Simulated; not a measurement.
**Trigonal (grey) selenium under PBE: testing the Fermi-Dirac smearing**

Aim: find which Fermi-Dirac smearing width is enough for energy and pressure. The geometry was relaxed under PBE beforehand and stays fixed; 7 values are run, from 0.01 to 1.0 eV. Wanted are the values from which on the energy stays within 10 and 1 meV/atom, and the pressure within 0.5 GPa, of the narrowest run. Within the series other settings stay, but some runs also write fields, which adds to their time. Spin polarisation is left out.

Computed with an electronic-structure code (DFT PBE, plane waves with PAW, scalar-relativistic, unless a step says otherwise).

1 further run of the same task is left out (set aside as unsound or not needed).

### 1 The structure to begin with

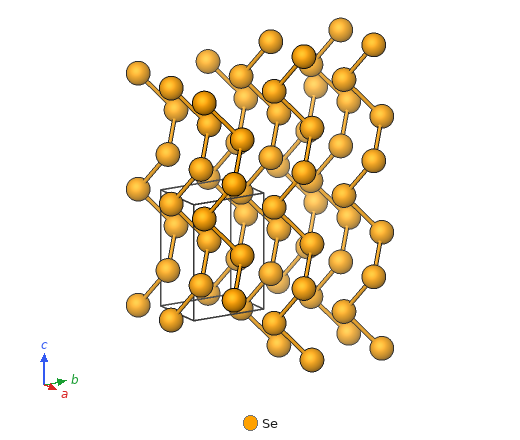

The structure, seen slightly off an axis (selenium orange). 2×2×2 cells are drawn. Any atoms on the faces are drawn again on the opposite ones, and bonded neighbours outside are added.

Coordinates:

```xyz
3
Lattice="4.5204 0.0000 0.0000 -2.2602 3.9148 0.0000 0.0000 0.0000 5.0453" Properties=species:S:1:pos:R:3 pbc="T T T"
Se    0.9896    0.0000    1.6818
Se    4.0256    0.8570    3.3635
Se    1.7654    3.0577    0.0000
```

### 2 Run at 0.01 eV

The run at 0.01 eV.

input.yaml

```yaml
crystal:
  lattice:
    - [4.5203796332, 0.0, 0.0]
    - [-2.2601898166, 3.9147635971, 0.0]
    - [0.0, 0.0, 5.0453124951]
  atoms:
    - { symbol: Se, position: [0.2189274285, 0.0, 0.3333333333] }
    - { symbol: Se, position: [1.0, 0.2189274285, 0.6666666667] }
    - { symbol: Se, position: [0.7810725715, 0.7810725715, 0.0] }
hamiltonian:
  xc: pbe
  pseudopotentials:
    kind: paw
    paw:
      Se: "pseudopotentials/Se.paw"
basis:
  ecutwfc: 420
  fft_grid_basis: typed
kpoints:
  mp_grid: { grid: [8, 8, 6], shift: [0, 0, 0] }
magnetization:
  spin_polarized: false
scf:
  occupations: { method: fermi_dirac, width: 0.01 }
  lower_state_search: "off"
output:
  stress: true
  write_density: true
  write_potential: true
  elf: true
  volumetric_format: npy
```

On the command line:

```
dft run input.yaml --threads 1 --pin off --max-ram 3584MiB --backend cpu --events-out ev --progress --plain --runs-dir out
```

The log of the run:

```text
Engine: dft, x86_64-unknown-linux-gnu
Pseudopotentials: kind: paw
Pseudopotential: Se, paw, valence charge 16, recommended cutoff 420 eV (normal), <dir>
Functional definition: PBE
  parameter kappa = 0.804
  parameter beta = 0.06672455060314922
  exchange = pbe_x(kappa = kappa, mu = beta*pi^2/3)
  correlation = pbe_c(beta = beta)
Crystal: 3 atoms, lattice volume = 89.283 Å³
Basis set: ecut = 420 eV, 1787 PW (Γ)
Bands: 29, of which v1, the nominal top of the filled ones, is band 24 counted from 1 (23 counted from 0)
Symmetry: 6 space group operations
Space group: P3121 (ITA 152), of the structure as read, at distance tolerance 4.5e-5 Å
k-points: 50 of 384 (time reversal used)
Non-local potential: Se, projectors of the file, l = 0: 2, l = 1: 2, l = 2: 3, l = 3: 1
PAW form: soft (Blöchl's): semilocal exchange-correlation on the pseudo side does not see the compensation charge
PAW one-centre angular grid: Se, 590 points (default); XC on 64 Gauss nodes
Initial density: superposition of atomic densities (neutral atoms: chi_scale 0, normalization atom), corrected by the library's trained network
Initial wavefunctions: pseudopotential atomic-orbital guess
Functional: x = pbe(κ = 0.804, μ = 0.2195149727645171), c = pbe(β = 0.06672455060314922)
SCF iter   1: F=—  HF=-16407.236433 eV  |F-HF|=—  |Δ(HF+E_count)|=         —  Δρ=1.07e-3  dr2=5.69e-4  ethr=1.77e-3  ⟨swp⟩=6.3  Hψ=6364  notcnv=0
preconditioner: auto → Resta (q_TF=auto, 2.460 Å⁻¹)  ε∞=3.7  [insulator: Δε(μ)=1.131 eV  Ē_g=10.223 eV  σ=0.010 eV  W_gap=1.00  n_scr=20 (ndim 8)  ℏωp=16.7 eV  f_vac=0.132  D(μ)=0.00/eV (n_scr^D=0)  ε∞_Penn≈3.7]
SCF iter   2: F=—  HF=-16407.237144 eV  |F-HF|=—  |Δ(HF+E_count)|=   7.11e-4  Δρ=6.65e-4  dr2=2.38e-4  ethr=1.18e-6  ⟨swp⟩=2.0  Hψ=3251  notcnv=0  defer=50
SCF iter   3: F=—  HF=-16407.237486 eV  |F-HF|=—  |Δ(HF+E_count)|=   3.42e-4  Δρ=2.84e-4  dr2=4.70e-5  ethr=4.96e-7  ⟨swp⟩=3.0  Hψ=2800  notcnv=0  defer=50
SCF iter   4: F=—  HF=-16407.237598 eV  |F-HF|=—  |Δ(HF+E_count)|=   1.12e-4  Δρ=5.74e-5  dr2=2.53e-6  ethr=9.79e-8  ⟨swp⟩=2.0  Hψ=2050  notcnv=0  defer=50
SCF iter   5: F=—  HF=-16407.237600 eV  |F-HF|=—  |Δ(HF+E_count)|=   2.03e-6  Δρ=1.18e-5  dr2=1.80e-7  ethr=5.26e-9  ⟨swp⟩=2.0  Hψ=2600  notcnv=0  defer=50
SCF iter   6: F=-16407.237600 eV  HF=-16407.237600 eV  |F-HF|=1.37e-8  |Δ(HF+E_count)|=   2.54e-7  Δρ=2.90e-6  dr2=9.61e-9  ethr=2.08e-10  ⟨swp⟩=11.3  Hψ=11249  notcnv=0
SCF 1 converged in 6 iterations: F = -16407.237600 eV  dr2 = 9.61e-9
  Residual-converged pass: ⟨swp⟩=1.0  Hψ=1650  notcnv=0  max |occ|·‖R‖ = 7.0e-9 eV (tolerance 1.0e-8 eV)  dr2=9.61e-9  dr2_onsite=3.77e-9  max |Δocc| = 0.0e0
SCF converged after 6 iterations
Free energy (F): -16407.237600 eV
Harris-Foulkes:  -16407.237600 eV  (|F-HF|=1.37e-8)
Internal energy: -16407.237600 eV  (E = F + TS)
E sigma→0 (E₀):  -16407.237600 eV
Fermi energy:    6.263761 eV
--- Per-component energies (eV) ---
  E_band       = -1273.842124
  E_kinetic    = 350.207585
  E_local      = -8055.795106  (includes V_loc(G=0)·N_el)
  E_nonlocal   = -1783.250098
  E_hartree    = 3926.763400
  E_xc         = -310.043288
  E_vxc        = -290.918193  (∫ρ·V_xc dr)
  E_paw        = -5736.083468  (= ΣΔE_a)
  E_vpaw       = 652.384585  (= ΣTr[D̂ρ^β])
  E_aug_tail   = -0.001783  (compensation charges beyond the density's cutoff)
  E_ewald      = -4799.034841
  E_smearing   = -0.000000  (= −TS)
  E_closure    = -0.000000  (closes the sum)
  Σ components = -16407.237600   (vs F -16407.237600, Δ=0.00e0)
--- Stress (GPa, compression-positive) ---
       -0.001280       0.000000       0.000000
        0.000000      -0.001280      -0.000000
        0.000000      -0.000000      -0.016330
  P = ⅓ Tr σ = -0.0063 GPa (-0.063 kbar)
--- Band table (eV; the first three rows and the last of 50) ---
  k-point 0: bands = ["-42.4053", "-42.4053", "-42.3724", "-42.3665", "-42.3665", "-42.3243", "-42.1850", "-42.1802", "-42.1802", "-42.1344", "-42.1344", "-42.1312", "-42.1010", "-42.0773", "-42.0773", "-9.6732", "-5.8606", "-5.8606", "1.9721", "1.9721", "2.2742", "3.8540", "3.8540", "5.3884", "7.6279", "7.6279", "7.9904", "11.5872", "12.3643"]
  k-point 1: bands = ["-42.4142", "-42.3950", "-42.3730", "-42.3697", "-42.3615", "-42.3270", "-42.1849", "-42.1816", "-42.1788", "-42.1352", "-42.1335", "-42.1313", "-42.0997", "-42.0813", "-42.0744", "-9.5496", "-6.8664", "-4.9010", "1.6148", "2.2001", "2.3266", "3.9111", "4.0904", "5.1919", "7.4351", "7.4585", "7.7593", "12.1873", "12.5394"]
  k-point 2: bands = ["-42.4202", "-42.3856", "-42.3750", "-42.3717", "-42.3541", "-42.3344", "-42.1845", "-42.1828", "-42.1778", "-42.1359", "-42.1326", "-42.1316", "-42.0962", "-42.0861", "-42.0727", "-9.1836", "-7.8023", "-4.1602", "1.2195", "2.3698", "2.4358", "4.1178", "4.5152", "4.7613", "7.1327", "7.1662", "7.3517", "12.4370", "12.9861"]
  k-point 49: bands = ["-42.4222", "-42.3788", "-42.3788", "-42.3723", "-42.3444", "-42.3444", "-42.1839", "-42.1838", "-42.1774", "-42.1363", "-42.1319", "-42.1319", "-42.0919", "-42.0918", "-42.0712", "-8.3138", "-8.2726", "-4.7052", "0.3433", "1.2439", "1.2999", "4.8007", "5.1622", "5.6037", "6.8374", "8.3735", "8.4983", "12.2837", "13.5265"]
```

It took 16 s on 1 thread of Intel Xeon Platinum 8259CL at 2.50GHz (Skylake/Cascade Lake), shared host; peak memory 0.55 GiB.

### 3 Run at 0.03 eV

The run at 0.03 eV.

input.yaml: that of step 2 with these lines changed.

```diff
@@ -23,3 +23,3 @@
 scf:
-  occupations: { method: fermi_dirac, width: 0.01 }
+  occupations: { method: fermi_dirac, width: 0.03 }
   lower_state_search: "off"
@@ -27,5 +27 @@
   stress: true
-  write_density: true
-  write_potential: true
-  elf: true
-  volumetric_format: npy
```

On the command line:

```
dft run input.yaml --threads 1 --pin off --max-ram 3584MiB --backend cpu --events-out ev --progress --plain --runs-dir out
```

The log of the run:

```text
[... 8 set-up lines as earlier in the session ...]
Crystal: 3 atoms, lattice volume = 89.283 Å³
Basis set: ecut = 420 eV, 1787 PW (Γ)
Bands: 28, of which v1, the nominal top of the filled ones, is band 24 counted from 1 (23 counted from 0)
[... 2 set-up lines as earlier in the session ...]
k-points: 50 of 384 (time reversal used)
[... 6 set-up lines as earlier in the session ...]
SCF iter   1: F=—  HF=-16407.236454 eV  |F-HF|=—  |Δ(HF+E_count)|=         —  Δρ=1.07e-3  dr2=5.80e-4  ethr=1.77e-3  ⟨swp⟩=6.2  Hψ=5962  notcnv=0
preconditioner: auto → Resta (q_TF=auto, 2.460 Å⁻¹)  ε∞=4.1  [insulator: Δε(μ)=1.131 eV  Ē_g=9.445 eV  σ=0.030 eV  W_gap=1.00  n_scr=20 (ndim 8)  ℏωp=16.7 eV  f_vac=0.132  D(μ)=0.00/eV (n_scr^D=0)  ε∞_Penn≈4.1]
SCF iter   2: F=—  HF=-16407.237139 eV  |F-HF|=—  |Δ(HF+E_count)|=   6.85e-4  Δρ=6.67e-4  dr2=2.40e-4  ethr=1.21e-6  ⟨swp⟩=2.0  Hψ=3190  notcnv=0
SCF iter   3: F=—  HF=-16407.237489 eV  |F-HF|=—  |Δ(HF+E_count)|=   3.50e-4  Δρ=2.79e-4  dr2=4.78e-5  ethr=5.01e-7  ⟨swp⟩=3.0  Hψ=2600  notcnv=0
SCF iter   4: F=—  HF=-16407.237598 eV  |F-HF|=—  |Δ(HF+E_count)|=   1.09e-4  Δρ=5.93e-5  dr2=2.62e-6  ethr=9.95e-8  ⟨swp⟩=2.0  Hψ=1850  notcnv=0
SCF iter   5: F=—  HF=-16407.237600 eV  |F-HF|=—  |Δ(HF+E_count)|=   2.37e-6  Δρ=1.23e-5  dr2=2.04e-7  ethr=5.46e-9  ⟨swp⟩=2.0  Hψ=2600  notcnv=0
SCF iter   6: F=-16407.237600 eV  HF=-16407.237600 eV  |F-HF|=1.23e-8  |Δ(HF+E_count)|=   2.13e-7  Δρ=3.22e-6  dr2=1.18e-8  ethr=2.08e-10  ⟨swp⟩=4.7  Hψ=5432  notcnv=0
SCF 1 converged in 6 iterations: F = -16407.237600 eV  dr2 = 1.18e-8
SCF converged after 6 iterations
Free energy (F): -16407.237600 eV
Harris-Foulkes:  -16407.237600 eV  (|F-HF|=1.23e-8)
Internal energy: -16407.237600 eV  (E = F + TS)
E sigma→0 (E₀):  -16407.237600 eV
Fermi energy:    6.259533 eV
--- Per-component energies (eV) ---
  E_band       = -1273.841132
  E_kinetic    = 350.207555
  E_local      = -8055.794836  (includes V_loc(G=0)·N_el)
  E_nonlocal   = -1783.249549
  E_hartree    = 3926.763152
  E_xc         = -310.043266
  E_vxc        = -290.918170  (∫ρ·V_xc dr)
  E_paw        = -5736.084032  (= ΣΔE_a)
  E_vpaw       = 652.384585  (= ΣTr[D̂ρ^β])
  E_aug_tail   = -0.001783  (compensation charges beyond the density's cutoff)
  E_ewald      = -4799.034841
  E_smearing   = -0.000000  (= −TS)
  E_closure    = 0.000000  (closes the sum)
  Σ components = -16407.237600   (vs F -16407.237600, Δ=0.00e0)
--- Stress (GPa, compression-positive) ---
       -0.001265       0.000000       0.000000
        0.000000      -0.001265      -0.000000
        0.000000      -0.000000      -0.016324
  P = ⅓ Tr σ = -0.0063 GPa (-0.063 kbar)
```

It took 14 s on 1 thread of Intel Xeon Platinum 8259CL at 2.50GHz (Skylake/Cascade Lake), shared host; peak memory 0.54 GiB.

### 4 Run at 0.1 eV

The run at 0.1 eV.

input.yaml: that of step 3 with these lines changed.

```diff
@@ -23,3 +23,3 @@
 scf:
-  occupations: { method: fermi_dirac, width: 0.03 }
+  occupations: { method: fermi_dirac, width: 0.1 }
   lower_state_search: "off"
```

On the command line:

```
dft run input.yaml --threads 1 --pin off --max-ram 3584MiB --backend cpu --events-out ev --progress --plain --runs-dir out
```

The log of the run:

```text
[... 8 set-up lines as earlier in the session ...]
Crystal: 3 atoms, lattice volume = 89.283 Å³
Basis set: ecut = 420 eV, 1787 PW (Γ)
Bands: 28, of which v1, the nominal top of the filled ones, is band 24 counted from 1 (23 counted from 0)
[... 2 set-up lines as earlier in the session ...]
k-points: 50 of 384 (time reversal used)
[... 6 set-up lines as earlier in the session ...]
SCF iter   1: F=—  HF=-16407.236501 eV  |F-HF|=—  |Δ(HF+E_count)|=         —  Δρ=1.07e-3  dr2=5.83e-4  ethr=1.77e-3  ⟨swp⟩=5.8  Hψ=5800  notcnv=0
preconditioner: auto → Resta (q_TF=auto, 2.460 Å⁻¹)  ε∞=4.1  [insulator: Δε(μ)=1.131 eV  Ē_g=9.445 eV  σ=0.100 eV  W_gap=0.99  n_scr=20 (ndim 8)  ℏωp=16.7 eV  f_vac=0.132  D(μ)=0.00/eV (n_scr^D=0)  ε∞_Penn≈4.1]
SCF iter   2: F=—  HF=-16407.237182 eV  |F-HF|=—  |Δ(HF+E_count)|=   6.81e-4  Δρ=6.67e-4  dr2=2.41e-4  ethr=1.21e-6  ⟨swp⟩=2.0  Hψ=3005  notcnv=0
SCF iter   3: F=—  HF=-16407.237532 eV  |F-HF|=—  |Δ(HF+E_count)|=   3.50e-4  Δρ=2.79e-4  dr2=4.76e-5  ethr=5.02e-7  ⟨swp⟩=3.0  Hψ=2744  notcnv=0
SCF iter   4: F=—  HF=-16407.237641 eV  |F-HF|=—  |Δ(HF+E_count)|=   1.08e-4  Δρ=5.93e-5  dr2=2.63e-6  ethr=9.91e-8  ⟨swp⟩=2.0  Hψ=1862  notcnv=0
SCF iter   5: F=—  HF=-16407.237643 eV  |F-HF|=—  |Δ(HF+E_count)|=   2.43e-6  Δρ=1.23e-5  dr2=2.02e-7  ethr=5.47e-9  ⟨swp⟩=2.0  Hψ=2608  notcnv=0
SCF iter   6: F=-16407.237643 eV  HF=-16407.237643 eV  |F-HF|=1.24e-8  |Δ(HF+E_count)|=   2.07e-7  Δρ=3.21e-6  dr2=1.19e-8  ethr=2.08e-10  ⟨swp⟩=4.7  Hψ=5446  notcnv=0
SCF 1 converged in 6 iterations: F = -16407.237643 eV  dr2 = 1.19e-8
SCF converged after 6 iterations
Free energy (F): -16407.237643 eV
Harris-Foulkes:  -16407.237643 eV  (|F-HF|=1.24e-8)
Internal energy: -16407.237290 eV  (E = F + TS)
E sigma→0 (E₀):  -16407.237467 eV
Entropy (-TS):   -0.000353 eV (-0.118 meV/atom)
Fermi energy:    6.290508 eV
--- Per-component energies (eV) ---
  E_band       = -1273.841033
  E_kinetic    = 350.207669
  E_local      = -8055.794605  (includes V_loc(G=0)·N_el)
  E_nonlocal   = -1783.249552
  E_hartree    = 3926.762993
  E_xc         = -310.043183
  E_vxc        = -290.918055  (∫ρ·V_xc dr)
  E_paw        = -5736.083988  (= ΣΔE_a)
  E_vpaw       = 652.384576  (= ΣTr[D̂ρ^β])
  E_aug_tail   = -0.001783  (compensation charges beyond the density's cutoff)
  E_ewald      = -4799.034841
  E_smearing   = -0.000353  (= −TS)
  E_closure    = -0.000000  (closes the sum)
  Σ components = -16407.237643   (vs F -16407.237643, Δ=0.00e0)
--- Stress (GPa, compression-positive) ---
       -0.001771       0.000000       0.000000
        0.000000      -0.001771      -0.000000
        0.000000      -0.000000      -0.013778
  P = ⅓ Tr σ = -0.0058 GPa (-0.058 kbar)
```

It took 11 s on 1 thread of Intel Xeon Platinum 8259CL at 2.50GHz (Skylake/Cascade Lake), shared host; peak memory 0.54 GiB.

### 5 Run at 0.2 eV

The run at 0.2 eV.

input.yaml: that of step 4 with these lines changed.

```diff
@@ -23,3 +23,3 @@
 scf:
-  occupations: { method: fermi_dirac, width: 0.1 }
+  occupations: { method: fermi_dirac, width: 0.2 }
   lower_state_search: "off"
```

On the command line:

```
dft run input.yaml --threads 1 --pin off --max-ram 3584MiB --backend cpu --events-out ev --progress --plain --runs-dir out
```

The log of the run:

```text
band count auto-derived: 29 (N_el = 48.0; filled up to band 24; 28 by the electrons, moments and atoms)
[... 8 set-up lines as earlier in the session ...]
Crystal: 3 atoms, lattice volume = 89.283 Å³
Basis set: ecut = 420 eV, 1787 PW (Γ)
Bands: 29, of which v1, the nominal top of the filled ones, is band 24 counted from 1 (23 counted from 0)
[... 2 set-up lines as earlier in the session ...]
k-points: 50 of 384 (time reversal used)
[... 6 set-up lines as earlier in the session ...]
SCF iter   1: F=—  HF=-16407.241303 eV  |F-HF|=—  |Δ(HF+E_count)|=         —  Δρ=1.12e-3  dr2=6.96e-4  ethr=1.77e-3  ⟨swp⟩=5.4  Hψ=5847  notcnv=0
preconditioner: auto → Resta (q_TF=auto, 2.460 Å⁻¹)  ε∞=3.7  [insulator: Δε(μ)=1.131 eV  Ē_g=10.223 eV  σ=0.200 eV  W_gap=0.89  n_scr=20 (ndim 8)  ℏωp=16.7 eV  f_vac=0.132  D(μ)=0.12/eV (n_scr^D=0)  ε∞_Penn≈3.7]
SCF iter   2: F=—  HF=-16407.241962 eV  |F-HF|=—  |Δ(HF+E_count)|=   6.58e-4  Δρ=6.91e-4  dr2=2.75e-4  ethr=1.45e-6  ⟨swp⟩=2.0  Hψ=3071  notcnv=0
SCF iter   3: F=—  HF=-16407.242310 eV  |F-HF|=—  |Δ(HF+E_count)|=   3.49e-4  Δρ=2.55e-4  dr2=3.95e-5  ethr=5.74e-7  ⟨swp⟩=3.0  Hψ=3165  notcnv=0
SCF iter   4: F=—  HF=-16407.242399 eV  |F-HF|=—  |Δ(HF+E_count)|=   8.91e-5  Δρ=6.25e-5  dr2=3.16e-6  ethr=8.22e-8  ⟨swp⟩=2.0  Hψ=1978  notcnv=0
SCF iter   5: F=—  HF=-16407.242403 eV  |F-HF|=—  |Δ(HF+E_count)|=   3.54e-6  Δρ=1.44e-5  dr2=2.69e-7  ethr=6.58e-9  ⟨swp⟩=2.0  Hψ=2716  notcnv=0
SCF iter   6: F=-16407.242403 eV  HF=-16407.242403 eV  |F-HF|=2.36e-8  |Δ(HF+E_count)|=   2.47e-7  Δρ=3.54e-6  dr2=1.56e-8  ethr=2.08e-10  ⟨swp⟩=4.9  Hψ=5741  notcnv=0
SCF 1 converged in 6 iterations: F = -16407.242403 eV  dr2 = 1.56e-8
SCF converged after 6 iterations
Free energy (F): -16407.242403 eV
Harris-Foulkes:  -16407.242403 eV  (|F-HF|=2.36e-8)
Internal energy: -16407.215553 eV  (E = F + TS)
E sigma→0 (E₀):  -16407.228978 eV
Entropy (-TS):   -0.026850 eV (-8.950 meV/atom)
Fermi energy:    6.290931 eV
--- Per-component energies (eV) ---
  E_band       = -1273.828722
  E_kinetic    = 350.221188
  E_local      = -8055.782240  (includes V_loc(G=0)·N_el)
  E_nonlocal   = -1783.248727
  E_hartree    = 3926.753063
  E_xc         = -310.038676
  E_vxc        = -290.911943  (∫ρ·V_xc dr)
  E_paw        = -5736.083537  (= ΣΔE_a)
  E_vpaw       = 652.383996  (= ΣTr[D̂ρ^β])
  E_aug_tail   = -0.001783  (compensation charges beyond the density's cutoff)
  E_ewald      = -4799.034841
  E_smearing   = -0.026850  (= −TS)
  E_closure    = 0.000000  (closes the sum)
  Σ components = -16407.242403   (vs F -16407.242403, Δ=0.00e0)
--- Stress (GPa, compression-positive) ---
       -0.004400       0.000000       0.000000
        0.000000      -0.004400      -0.000000
        0.000000      -0.000000       0.095585
  P = ⅓ Tr σ = 0.0289 GPa (0.289 kbar)
```

Wall time 12 s (1 thread of Intel Xeon Platinum 8259CL at 2.50GHz (Skylake/Cascade Lake), shared host); peak memory 0.54 GiB.

### 6 Run at 0.3 eV

The run at 0.3 eV.

input.yaml: that of step 5 with these lines changed.

```diff
@@ -23,3 +23,3 @@
 scf:
-  occupations: { method: fermi_dirac, width: 0.2 }
+  occupations: { method: fermi_dirac, width: 0.3 }
   lower_state_search: "off"
```

On the command line:

```
dft run input.yaml --threads 1 --pin off --max-ram 3584MiB --backend cpu --events-out ev --progress --plain --runs-dir out
```

The log of the run:

```text
band count auto-derived: 31 (N_el = 48.0; filled up to band 24; 28 by the electrons, moments and atoms)
[... 8 set-up lines as earlier in the session ...]
Crystal: 3 atoms, lattice volume = 89.283 Å³
Basis set: ecut = 420 eV, 1787 PW (Γ)
Bands: 31, of which v1, the nominal top of the filled ones, is band 24 counted from 1 (23 counted from 0)
[... 2 set-up lines as earlier in the session ...]
k-points: 50 of 384 (time reversal used)
[... 6 set-up lines as earlier in the session ...]
SCF iter   1: F=—  HF=-16407.273504 eV  |F-HF|=—  |Δ(HF+E_count)|=         —  Δρ=1.49e-3  dr2=1.43e-3  ethr=1.77e-3  ⟨swp⟩=5.4  Hψ=6217  notcnv=0
preconditioner: auto → Resta (q_TF=auto, 2.460 Å⁻¹)  ε∞=3.1  [insulator: Δε(μ)=1.131 eV  Ē_g=11.468 eV  σ=0.300 eV  W_gap=0.74  n_scr=20 (ndim 8)  ℏωp=16.7 eV  f_vac=0.132  D(μ)=0.39/eV (n_scr^D=0)  ε∞_Penn≈3.1]
SCF iter   2: F=—  HF=-16407.273947 eV  |F-HF|=—  |Δ(HF+E_count)|=   4.43e-4  Δρ=8.62e-4  dr2=4.88e-4  ethr=2.98e-6  ⟨swp⟩=2.0  Hψ=3150  notcnv=0
SCF iter   3: F=—  HF=-16407.274292 eV  |F-HF|=—  |Δ(HF+E_count)|=   3.45e-4  Δρ=1.90e-4  dr2=2.37e-5  ethr=1.02e-6  ⟨swp⟩=2.0  Hψ=2754  notcnv=0
SCF iter   4: F=—  HF=-16407.274308 eV  |F-HF|=—  |Δ(HF+E_count)|=   1.51e-5  Δρ=8.28e-5  dr2=6.20e-6  ethr=4.93e-8  ⟨swp⟩=2.0  Hψ=2863  notcnv=0
SCF iter   5: F=—  HF=-16407.274315 eV  |F-HF|=—  |Δ(HF+E_count)|=   7.08e-6  Δρ=2.94e-5  dr2=1.00e-6  ethr=1.29e-8  ⟨swp⟩=2.0  Hψ=2821  notcnv=0
SCF iter   6: F=-16407.274315 eV  HF=-16407.274315 eV  |F-HF|=5.43e-8  |Δ(HF+E_count)|=   2.57e-7  Δρ=7.67e-6  dr2=7.32e-8  ethr=2.08e-10  ⟨swp⟩=3.0  Hψ=6906  notcnv=0
SCF 1 converged in 6 iterations: F = -16407.274315 eV  dr2 = 7.32e-8
SCF converged after 6 iterations
Free energy (F): -16407.274315 eV
Harris-Foulkes:  -16407.274315 eV  (|F-HF|=5.43e-8)
Internal energy: -16407.109514 eV  (E = F + TS)
E sigma→0 (E₀):  -16407.191914 eV
Entropy (-TS):   -0.164801 eV (-54.934 meV/atom)
Fermi energy:    6.278352 eV
--- Per-component energies (eV) ---
  E_band       = -1273.720995
  E_kinetic    = 350.307682
  E_local      = -8055.766340  (includes V_loc(G=0)·N_el)
  E_nonlocal   = -1783.243599
  E_hartree    = 3926.738042
  E_xc         = -310.024535
  E_vxc        = -290.892333  (∫ρ·V_xc dr)
  E_paw        = -5736.084141  (= ΣΔE_a)
  E_vpaw       = 652.388737  (= ΣTr[D̂ρ^β])
  E_aug_tail   = -0.001783  (compensation charges beyond the density's cutoff)
  E_ewald      = -4799.034841
  E_smearing   = -0.164801  (= −TS)
  E_closure    = 0.000000  (closes the sum)
  Σ components = -16407.274315   (vs F -16407.274315, Δ=0.00e0)
--- Stress (GPa, compression-positive) ---
        0.060101       0.000000       0.000000
        0.000000       0.060101      -0.000000
        0.000000      -0.000000       0.511490
  P = ⅓ Tr σ = 0.2106 GPa (2.106 kbar)
```

Wall time 11 s (1 thread of Intel Xeon Platinum 8259CL at 2.50GHz (Skylake/Cascade Lake), shared host); peak memory 0.55 GiB.

(Part 1 of 2 ends here.)
